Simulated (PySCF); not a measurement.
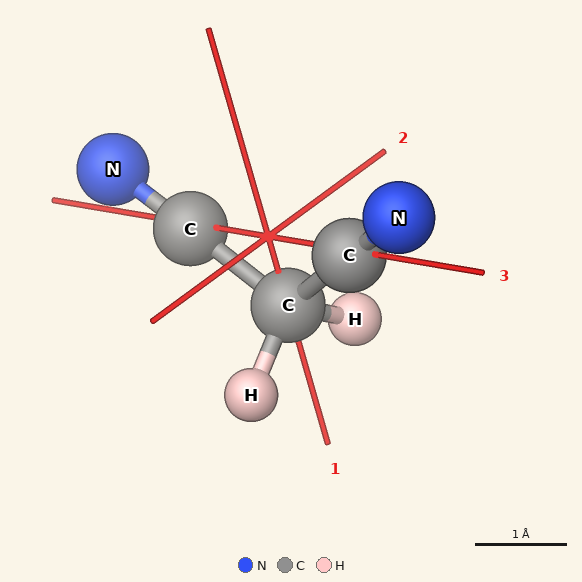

The three principal axes of inertia are drawn and numbered. Depth is shown by fading: the farther an atom, the more it takes the colour of the background. The geometry was computed by an optimisation with PBE0-D3(BJ)/def2-SVP. No frequency run is at hand to confirm it as a minimum. Masses are those of the most abundant isotopes; constants are for the rigid equilibrium geometry.

Q: Which line is the a axis (least moment of inertia), which b and which c?

A: a is line 3, b is line 1, c is line 2; the moments are 23.9, 173, 193 u Å².

Q: What kind of rotor is it, and what are its rotational constants in GHz?

A: An asymmetric top (C2v): A = 21.1, B = 2.93, C = 2.61 GHz. Ray's parameter κ is −0.97, close to the prolate limit.

Timing: the PBE0-D3(BJ)/def2-SVP geometry optimisation behind this (7 atoms in its input) took 5.7 s of wall time on one thread of Intel Xeon at 2.3 GHz, with a peak memory of 0.34 GiB. The host was shared with other jobs.
